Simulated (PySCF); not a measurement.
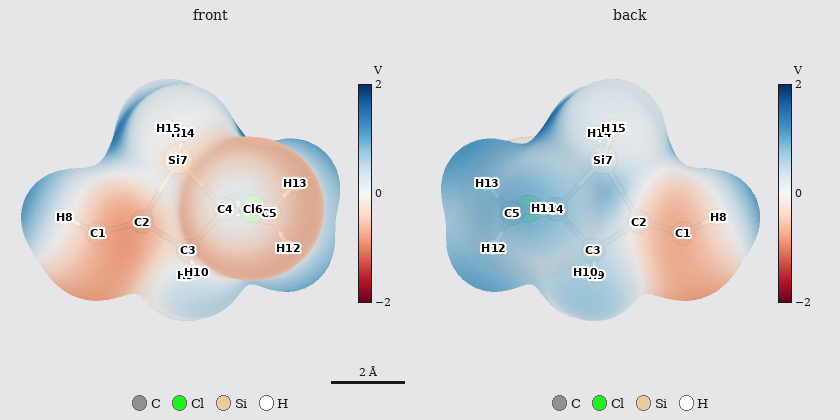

Figure 1: C5H8ClSi (SMILES [H]/[C]=C1/C[C@H](CCl)[SiH2]1) (doublet). The electrostatic potential painted on the density surface at 0.002 e/bohr³, seen from the front and from behind; the colour scale runs from red (negative) to blue (positive).

Geometry: GFN2-xTB.

Method: PySCF 2.14.0, density-fitted response routines, UKS B3LYP, pcH-1 on C Cl H Si, non-relativistic, mean-field spin-orbit, GIAO.

The calculation's input:

```
{"job": {"kind": "epr", "basis": "pcH-1"}, "charge": 0, "multiplicity": 2}
C      2.655077     0.373067    -0.923318
C      1.504191     0.110831    -0.444972
C      0.248576    -0.480772    -1.040865
C     -0.637221    -0.592891     0.218169
C     -2.006697     0.030920     0.074766
Cl    -1.884598     1.790753    -0.207998
Si     0.656475     0.284832     1.332265
H      3.585340     0.777410    -0.602278
H      0.435481    -1.436764    -1.531281
H     -0.179164     0.201857    -1.775954
H     -0.797404    -1.639538     0.489943
H     -2.552782    -0.378871    -0.777492
H     -2.598360    -0.097052     0.981801
H      0.355683     1.628762     1.800195
H      1.210991    -0.564553     2.385107
```

Command:

```sh
OMP_NUM_THREADS=1 python probes_run.py task.json out
```

### Which sites attract a positive test charge, and which a negative one?

A positive charge is drawn to the negative regions and a negative charge to the positive ones. The most negative region (about −0.8 V, or −18 kcal/mol for a unit charge) lies over the π face of C1 and C2, the most positive (about +1.5 V, or +35 kcal/mol for a unit charge) over Si7.

Time and hardware: the PySCF run behind this (15 atoms in its input) took 1.9 min on one thread of Arm Neoverse V1, with a peak memory of 0.97 GiB. The host was shared with other jobs.
